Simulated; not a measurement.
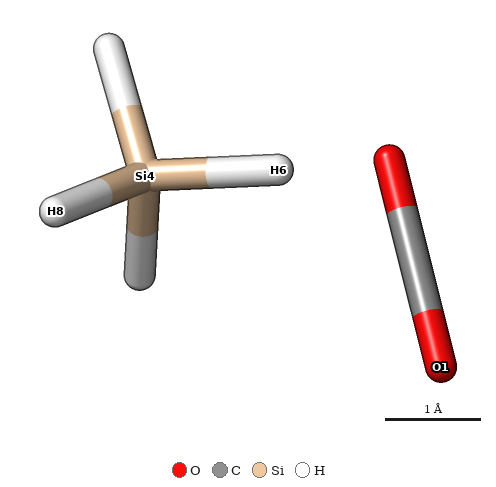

**Figure 1.** The starting structure (stick view, seen at a tilt; atoms are numbered from 1 in the order of the input). Bond lengths as drawn: C–O 1.17 Å and H–Si 1.50 Å.

**Geometry relaxation, with input and output: CH$_{4}$O$_{2}$Si (part 1 of 4)**

- system: CH$_{4}$O$_{2}$Si
- method: RHF/def2-SVPD

Figures and captions count atoms from 1; the log counts them from 0 in places.

**Output**
```
The last accepted step is kept in [file] (removed where the run ends without a failure and the disk answers)
Engine: dft, aarch64-unknown-linux-gnu
Functional definition: HF
  exchange = exact_x
  correlation = 0
1258 factors; integrals over basis functions are off by at most 3.0e-4 eV
mean field evaluation 1: about -13021.3319 eV, gradient 4.0e1 eV
mean field evaluation 2: about -13021.4148 eV, gradient 4.0e1 eV
mean field evaluation 4: about -13024.6493 eV, gradient 3.0e0 eV
mean field evaluation 8: about -13024.6957 eV, gradient 1.5e-1 eV
mean field -13024.69577421 eV, -478.6487412465 hartree, gradient 4.0e-5 eV, S^2 0.000000; 0 other end points of the search recorded, 0 dependent functions left out
the calculation of the forces begins
reference -13024.69577421 eV, -478.6487412465 hartree; 20, 20 occupied and 102, 102 virtual orbitals, 1258 factors
relax step   1: F+E_penalty+E_count = -13024.69577421 eV  Δ(F+E_penalty+E_count) = +0.000e0 eV  max|allowed force component| = 3.707e0 eV/Å  Δτ_max = 0.0000 Å  (37 SCF iters, accepted)
these checks for a lower state are left out or cut short: starts, cluster_reference, orbital_swaps, neighbouring_geometries, increment
1258 factors; integrals over basis functions are off by at most 2.8e-4 eV
mean field evaluation 16: about -13024.8946 eV, gradient 1.7e-3 eV
mean field -13024.89463628 eV, -478.6560492925 hartree, gradient 5.7e-5 eV, S^2 0.000000; 0 other end points of the search recorded, 0 dependent functions left out
the calculation of the forces begins
reference -13024.89463628 eV, -478.6560492925 hartree; 20, 20 occupied and 102, 102 virtual orbitals, 1258 factors
relax step   2: F+E_penalty+E_count = -13024.89463628 eV  Δ(F+E_penalty+E_count) = -1.989e-1 eV  max|allowed force component| = 3.261e-1 eV/Å  Δτ_max = 0.1940 Å  (35 SCF iters, accepted)
[... from here on the SCF iterations and repeated set-up lines of each step are left out, up to the last step ...]
relax step   3: F+E_penalty+E_count = -13024.89925486 eV  Δ(F+E_penalty+E_count) = -4.619e-3 eV  max|allowed force component| = 5.892e-2 eV/Å  Δτ_max = 0.1070 Å  (35 SCF iters, accepted)
relax step   4: F+E_penalty+E_count = -13024.90074500 eV  Δ(F+E_penalty+E_count) = -1.490e-3 eV  max|allowed force component| = 9.658e-2 eV/Å  Δτ_max = 0.1027 Å  (34 SCF iters, accepted)
relax step   5: F+E_penalty+E_count = -13024.90154335 eV  Δ(F+E_penalty+E_count) = -7.984e-4 eV  max|allowed force component| = 1.726e-1 eV/Å  Δτ_max = 0.1159 Å  (35 SCF iters, accepted)
relax step   6: F+E_penalty+E_count = -13024.90215366 eV  Δ(F+E_penalty+E_count) = -6.103e-4 eV  max|allowed force component| = 4.891e-2 eV/Å  Δτ_max = 0.0379 Å  (34 SCF iters, accepted)
relax step   7: F+E_penalty+E_count = -13024.90232069 eV  Δ(F+E_penalty+E_count) = -1.670e-4 eV  max|allowed force component| = 1.580e-2 eV/Å  Δτ_max = 0.0181 Å  (36 SCF iters, accepted)
relax step   8: F+E_penalty+E_count = -13024.89868977 eV  Δ(F+E_penalty+E_count) = +3.631e-3 eV  max|allowed force component| = 6.161e-1 eV/Å  Δτ_max = 0.1360 Å  (36 SCF iters, rejected (line search))
relax step   9: F+E_penalty+E_count = -13024.90240078 eV  Δ(F+E_penalty+E_count) = -8.009e-5 eV  max|allowed force component| = 2.587e-2 eV/Å  Δτ_max = 0.0109 Å  (36 SCF iters, accepted)
relax step  10: F+E_penalty+E_count = -13024.90264289 eV  Δ(F+E_penalty+E_count) = -2.421e-4 eV  max|allowed force component| = 1.007e-1 eV/Å  Δτ_max = 0.0606 Å  (35 SCF iters, accepted)
relax step  11: F+E_penalty+E_count = -13024.90255656 eV  Δ(F+E_penalty+E_count) = +8.633e-5 eV  max|allowed force component| = 2.383e-1 eV/Å  Δτ_max = 0.0601 Å  (34 SCF iters, rejected (line search))
relax step  12: F+E_penalty+E_count = -13024.90297385 eV  Δ(F+E_penalty+E_count) = -3.310e-4 eV  max|allowed force component| = 5.978e-3 eV/Å  Δτ_max = 0.0300 Å  (35 SCF iters, accepted)
relax step  13: F+E_penalty+E_count = -13024.90314399 eV  Δ(F+E_penalty+E_count) = -1.701e-4 eV  max|allowed force component| = 1.864e-1 eV/Å  Δτ_max = 0.0736 Å  (35 SCF iters, accepted)
relax step  14: F+E_penalty+E_count = -13024.90356067 eV  Δ(F+E_penalty+E_count) = -4.167e-4 eV  max|allowed force component| = 7.504e-2 eV/Å  Δτ_max = 0.0116 Å  (36 SCF iters, accepted)
relax step  15: F+E_penalty+E_count = -13024.90393097 eV  Δ(F+E_penalty+E_count) = -3.703e-4 eV  max|allowed force component| = 2.989e-3 eV/Å  Δτ_max = 0.0327 Å  (35 SCF iters, accepted)
relax step  16: F+E_penalty+E_count = -13024.88652855 eV  Δ(F+E_penalty+E_count) = +1.740e-2 eV  max|allowed force component| = 1.110e0 eV/Å  Δτ_max = 0.1935 Å  (41 SCF iters, rejected (line search))
relax step  17: F+E_penalty+E_count = -13024.90360845 eV  Δ(F+E_penalty+E_count) = +3.225e-4 eV  max|allowed force component| = 3.023e-1 eV/Å  Δτ_max = 0.0945 Å  (34 SCF iters, rejected (line search))
relax step  18: F+E_penalty+E_count = -13024.90429446 eV  Δ(F+E_penalty+E_count) = -3.635e-4 eV  max|allowed force component| = 8.238e-2 eV/Å  Δτ_max = 0.0461 Å  (35 SCF iters, accepted)
relax step  19: F+E_penalty+E_count = -13024.90323798 eV  Δ(F+E_penalty+E_count) = +1.056e-3 eV  max|allowed force component| = 3.814e-1 eV/Å  Δτ_max = 0.0980 Å  (35 SCF iters, rejected (line search))
relax step  20: F+E_penalty+E_count = -13024.90477536 eV  Δ(F+E_penalty+E_count) = -4.809e-4 eV  max|allowed force component| = 5.117e-3 eV/Å  Δτ_max = 0.0416 Å  (35 SCF iters, accepted)
relax step  21: F+E_penalty+E_count = -13024.90517595 eV  Δ(F+E_penalty+E_count) = -4.006e-4 eV  max|allowed force component| = 8.247e-2 eV/Å  Δτ_max = 0.0488 Å  (35 SCF iters, accepted)
relax step  22: F+E_penalty+E_count = -13024.90464306 eV  Δ(F+E_penalty+E_count) = +5.329e-4 eV  max|allowed force component| = 2.864e-1 eV/Å  Δτ_max = 0.0714 Å  (34 SCF iters, rejected (line search))
relax step  23: F+E_penalty+E_count = -13024.90567436 eV  Δ(F+E_penalty+E_count) = -4.984e-4 eV  max|allowed force component| = 4.413e-3 eV/Å  Δτ_max = 0.0356 Å  (34 SCF iters, accepted)
relax step  24: F+E_penalty+E_count = -13024.90603814 eV  Δ(F+E_penalty+E_count) = -3.638e-4 eV  max|allowed force component| = 4.401e-2 eV/Å  Δτ_max = 0.0366 Å  (34 SCF iters, accepted)
relax step  25: F+E_penalty+E_count = -13024.90637126 eV  Δ(F+E_penalty+E_count) = -3.331e-4 eV  max|allowed force component| = 1.285e-1 eV/Å  Δτ_max = 0.0549 Å  (34 SCF iters, accepted)
relax step  26: F+E_penalty+E_count = -13024.90671327 eV  Δ(F+E_penalty+E_count) = -3.420e-4 eV  max|allowed force component| = 1.161e-1 eV/Å  Δτ_max = 0.0316 Å  (35 SCF iters, accepted)
relax step  27: F+E_penalty+E_count = -13024.90719942 eV  Δ(F+E_penalty+E_count) = -4.861e-4 eV  max|allowed force component| = 9.431e-2 eV/Å  Δτ_max = 0.0473 Å  (35 SCF iters, accepted)
relax step  28: F+E_penalty+E_count = -13024.90763585 eV  Δ(F+E_penalty+E_count) = -4.364e-4 eV  max|allowed force component| = 1.425e-1 eV/Å  Δτ_max = 0.0682 Å  (34 SCF iters, accepted)
relax step  29: F+E_penalty+E_count = -13024.90799435 eV  Δ(F+E_penalty+E_count) = -3.585e-4 eV  max|allowed force component| = 1.255e-1 eV/Å  Δτ_max = 0.0337 Å  (34 SCF iters, accepted)
relax step  30: F+E_penalty+E_count = -13024.90839496 eV  Δ(F+E_penalty+E_count) = -4.006e-4 eV  max|allowed force component| = 9.558e-2 eV/Å  Δτ_max = 0.0356 Å  (34 SCF iters, accepted)
relax step  31: F+E_penalty+E_count = -13024.90882485 eV  Δ(F+E_penalty+E_count) = -4.299e-4 eV  max|allowed force component| = 1.300e-1 eV/Å  Δτ_max = 0.0637 Å  (35 SCF iters, accepted)
relax step  32: F+E_penalty+E_count = -13024.90911597 eV  Δ(F+E_penalty+E_count) = -2.911e-4 eV  max|allowed force component| = 1.400e-1 eV/Å  Δτ_max = 0.0410 Å  (35 SCF iters, accepted)
relax step  33: F+E_penalty+E_count = -13024.90941780 eV  Δ(F+E_penalty+E_count) = -3.018e-4 eV  max|allowed force component| = 9.755e-2 eV/Å  Δτ_max = 0.0260 Å  (35 SCF iters, accepted)
relax step  34: F+E_penalty+E_count = -13024.90976006 eV  Δ(F+E_penalty+E_count) = -3.423e-4 eV  max|allowed force component| = 4.697e-2 eV/Å  Δτ_max = 0.0398 Å  (35 SCF iters, accepted)
relax step  35: F+E_penalty+E_count = -13024.90986920 eV  Δ(F+E_penalty+E_count) = -1.091e-4 eV  max|allowed force component| = 1.853e-1 eV/Å  Δτ_max = 0.0814 Å  (35 SCF iters, accepted)
relax step  36: F+E_penalty+E_count = -13024.91020268 eV  Δ(F+E_penalty+E_count) = -3.335e-4 eV  max|allowed force component| = 6.312e-2 eV/Å  Δτ_max = 0.0129 Å  (35 SCF iters, accepted)
relax step  37: F+E_penalty+E_count = -13024.91035297 eV  Δ(F+E_penalty+E_count) = -1.503e-4 eV  max|allowed force component| = 1.362e-3 eV/Å  Δτ_max = 0.0175 Å  (35 SCF iters, accepted)
relax step  38: F+E_penalty+E_count = -13024.91049115 eV  Δ(F+E_penalty+E_count) = -1.382e-4 eV  max|allowed force component| = 1.276e-1 eV/Å  Δτ_max = 0.0652 Å  (35 SCF iters, accepted)
relax step  39: F+E_penalty+E_count = -13024.91065822 eV  Δ(F+E_penalty+E_count) = -1.671e-4 eV  max|allowed force component| = 6.076e-2 eV/Å  Δτ_max = 0.0137 Å  (36 SCF iters, accepted)
relax step  40: F+E_penalty+E_count = -13024.91076211 eV  Δ(F+E_penalty+E_count) = -1.039e-4 eV  max|allowed force component| = 8.982e-3 eV/Å  Δτ_max = 0.0178 Å  (36 SCF iters, accepted)
relax step  41: F+E_penalty+E_count = -13024.91083993 eV  Δ(F+E_penalty+E_count) = -7.782e-5 eV  max|allowed force component| = 8.873e-2 eV/Å  Δτ_max = 0.0503 Å  (35 SCF iters, accepted)
relax step  42: F+E_penalty+E_count = -13024.91093225 eV  Δ(F+E_penalty+E_count) = -9.232e-5 eV  max|allowed force component| = 4.337e-2 eV/Å  Δτ_max = 0.0146 Å  (36 SCF iters, accepted)
relax step  43: F+E_penalty+E_count = -13024.91099657 eV  Δ(F+E_penalty+E_count) = -6.432e-5 eV  max|allowed force component| = 2.578e-2 eV/Å  Δτ_max = 0.0243 Å  (35 SCF iters, accepted)
relax step  44: F+E_penalty+E_count = -13024.91097682 eV  Δ(F+E_penalty+E_count) = +1.975e-5 eV  max|allowed force component| = 1.149e-1 eV/Å  Δτ_max = 0.0492 Å  (35 SCF iters, rejected (line search))
relax step  45: F+E_penalty+E_count = -13024.91105177 eV  Δ(F+E_penalty+E_count) = -5.520e-5 eV  max|allowed force component| = 1.654e-2 eV/Å  Δτ_max = 0.0241 Å  (34 SCF iters, accepted)
relax step  46: F+E_penalty+E_count = -13024.91081784 eV  Δ(F+E_penalty+E_count) = +2.339e-4 eV  max|allowed force component| = 1.989e-1 eV/Å  Δτ_max = 0.0578 Å  (34 SCF iters, rejected (line search))
relax step  47: F+E_penalty+E_count = -13024.91103716 eV  Δ(F+E_penalty+E_count) = +1.461e-5 eV  max|allowed force component| = 5.834e-2 eV/Å  Δτ_max = 0.0071 Å  (36 SCF iters, rejected (line search))
relax step  48: F+E_penalty+E_count = -13024.91106108 eV  Δ(F+E_penalty+E_count) = -9.313e-6 eV  max|allowed force component| = 6.803e-4 eV/Å  Δτ_max = 0.0035 Å  (36 SCF iters, accepted)
relax step  49: F+E_penalty+E_count = -13024.91110370 eV  Δ(F+E_penalty+E_count) = -4.262e-5 eV  max|allowed force component| = 3.297e-2 eV/Å  Δτ_max = 0.0305 Å  (35 SCF iters, accepted)
relax step  50: F+E_penalty+E_count = -13024.91097813 eV  Δ(F+E_penalty+E_count) = +1.256e-4 eV  max|allowed force component| = 1.551e-1 eV/Å  Δτ_max = 0.0464 Å  (35 SCF iters, rejected (line search))
relax step  51: F+E_penalty+E_count = -13024.91113701 eV  Δ(F+E_penalty+E_count) = -3.331e-5 eV  max|allowed force component| = 1.569e-2 eV/Å  Δτ_max = 0.0176 Å  (36 SCF iters, accepted)
relax step  52: F+E_penalty+E_count = -13024.91112848 eV  Δ(F+E_penalty+E_count) = +8.523e-6 eV  max|allowed force component| = 8.210e-2 eV/Å  Δτ_max = 0.0374 Å  (35 SCF iters, rejected (line search))
relax step  53: F+E_penalty+E_count = -13024.91116064 eV  Δ(F+E_penalty+E_count) = -2.363e-5 eV  max|allowed force component| = 1.553e-2 eV/Å  Δτ_max = 0.0183 Å  (36 SCF iters, accepted)
relax step  54: F+E_penalty+E_count = -13024.91117224 eV  Δ(F+E_penalty+E_count) = -1.160e-5 eV  max|allowed force component| = 3.613e-2 eV/Å  Δτ_max = 0.0182 Å  (36 SCF iters, accepted)
relax step  55: F+E_penalty+E_count = -13024.91118104 eV  Δ(F+E_penalty+E_count) = -8.793e-6 eV  max|allowed force component| = 3.040e-2 eV/Å  Δτ_max = 0.0061 Å  (36 SCF iters, accepted)
relax step  56: F+E_penalty+E_count = -13024.91119890 eV  Δ(F+E_penalty+E_count) = -1.786e-5 eV  max|allowed force component| = 1.143e-2 eV/Å  Δτ_max = 0.0115 Å  (36 SCF iters, accepted)
relax step  57: F+E_penalty+E_count = -13024.91121342 eV  Δ(F+E_penalty+E_count) = -1.452e-5 eV  max|allowed force component| = 2.833e-2 eV/Å  Δτ_max = 0.0232 Å  (35 SCF iters, accepted)
relax step  58: F+E_penalty+E_count = -13024.91122125 eV  Δ(F+E_penalty+E_count) = -7.832e-6 eV  max|allowed force component| = 2.620e-2 eV/Å  Δτ_max = 0.0087 Å  (36 SCF iters, accepted)
relax step  59: F+E_penalty+E_count = -13024.91123434 eV  Δ(F+E_penalty+E_count) = -1.309e-5 eV  max|allowed force component| = 2.146e-2 eV/Å  Δτ_max = 0.0144 Å  (35 SCF iters, accepted)
relax step  60: F+E_penalty+E_count = -13024.91124571 eV  Δ(F+E_penalty+E_count) = -1.137e-5 eV  max|allowed force component| = 2.244e-2 eV/Å  Δτ_max = 0.0169 Å  (36 SCF iters, accepted)
relax step  61: F+E_penalty+E_count = -13024.91125237 eV  Δ(F+E_penalty+E_count) = -6.659e-6 eV  max|allowed force component| = 2.745e-2 eV/Å  Δτ_max = 0.0128 Å  (36 SCF iters, accepted)
relax step  62: F+E_penalty+E_count = -13024.91125831 eV  Δ(F+E_penalty+E_count) = -5.944e-6 eV  max|allowed force component| = 2.427e-2 eV/Å  Δτ_max = 0.0072 Å  (36 SCF iters, accepted)
relax step  63: F+E_penalty+E_count = -13024.91126884 eV  Δ(F+E_penalty+E_count) = -1.052e-5 eV  max|allowed force component| = 1.380e-2 eV/Å  Δτ_max = 0.0131 Å  (36 SCF iters, accepted)
relax step  64: F+E_penalty+E_count = -13024.91127517 eV  Δ(F+E_penalty+E_count) = -6.339e-6 eV  max|allowed force component| = 2.462e-2 eV/Å  Δτ_max = 0.0190 Å  (36 SCF iters, accepted)
relax step  65: F+E_penalty+E_count = -13024.91127897 eV  Δ(F+E_penalty+E_count) = -3.793e-6 eV  max|allowed force component| = 2.036e-2 eV/Å  Δτ_max = 0.0047 Å  (36 SCF iters, accepted)
relax step  66: F+E_penalty+E_count = -13024.91128435 eV  Δ(F+E_penalty+E_count) = -5.383e-6 eV  max|allowed force component| = 7.683e-3 eV/Å  Δτ_max = 0.0061 Å  (35 SCF iters, accepted)
relax step  67: F+E_penalty+E_count = -13024.91129105 eV  Δ(F+E_penalty+E_count) = -6.700e-6 eV  max|allowed force component| = 1.067e-2 eV/Å  Δτ_max = 0.0170 Å  (36 SCF iters, accepted)
relax step  68: F+E_penalty+E_count = -13024.91129232 eV  Δ(F+E_penalty+E_count) = -1.267e-6 eV  max|allowed force component| = 3.018e-2 eV/Å  Δτ_max = 0.0172 Å  (36 SCF iters, accepted)
relax step  69: F+E_penalty+E_count = -13024.91129700 eV  Δ(F+E_penalty+E_count) = -4.685e-6 eV  max|allowed force component| = 1.306e-2 eV/Å  Δτ_max = 0.0031 Å  (36 SCF iters, accepted)
relax step  70: F+E_penalty+E_count = -13024.91129982 eV  Δ(F+E_penalty+E_count) = -2.815e-6 eV  max|allowed force component| = 5.772e-3 eV/Å  Δτ_max = 0.0045 Å  (36 SCF iters, accepted)
relax step  71: F+E_penalty+E_count = -13024.91130644 eV  Δ(F+E_penalty+E_count) = -6.622e-6 eV  max|allowed force component| = 1.182e-2 eV/Å  Δτ_max = 0.0173 Å  (36 SCF iters, accepted)
relax step  72: F+E_penalty+E_count = -13024.91120863 eV  Δ(F+E_penalty+E_count) = +9.781e-5 eV  max|allowed force component| = 1.243e-1 eV/Å  Δτ_max = 0.0428 Å  (34 SCF iters, rejected (line search))
relax step  73: F+E_penalty+E_count = -13024.91078855 eV  Δ(F+E_penalty+E_count) = +5.179e-4 eV  max|allowed force component| = 2.027e-1 eV/Å  Δτ_max = 0.0029 Å  (28 SCF iters, rejected (line search))
these checks for a lower state are left out or cut short: starts, cluster_reference, orbital_swaps, neighbouring_geometries, increment
1258 factors; integrals over basis functions are off by at most 5.2e-4 eV
mean field -13024.91130851 eV, -478.6566619858 hartree, gradient 2.6e-5 eV, S^2 0.000000; 0 other end points of the search recorded, 0 dependent functions left out
the calculation of the forces begins
reference -13024.91130851 eV, -478.6566619858 hartree; 20, 20 occupied and 102, 102 virtual orbitals, 1258 factors
relax step  74: F+E_penalty+E_count = -13024.91130851 eV  Δ(F+E_penalty+E_count) = -2.070e-6 eV  max|allowed force component| = 1.829e-4 eV/Å  Δτ_max = 0.0015 Å  (28 SCF iters, accepted)
```

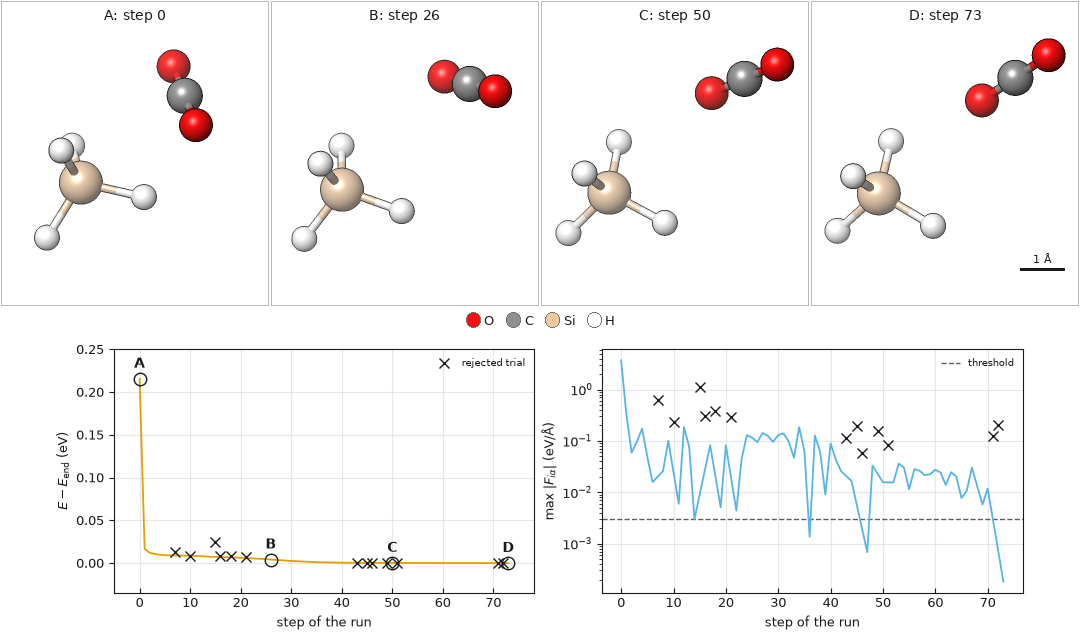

**Figure 2.** Frames of the relaxation (ball-and-stick view, seen at a tilt) above the curves, on which the letters mark them (the first geometry is step 0 here and step 1 in the log).

The run behind this (8 atoms in its input) took 3.2 min on one thread of Arm Neoverse V2, with a peak memory of 0.24 GiB. Launch command: `dft run input.yaml --threads 1 --pin off --max-ram 2560MiB --backend cpu --events-out ev --progress --plain --runs-dir out`. The host was shared, and the program was a development build.
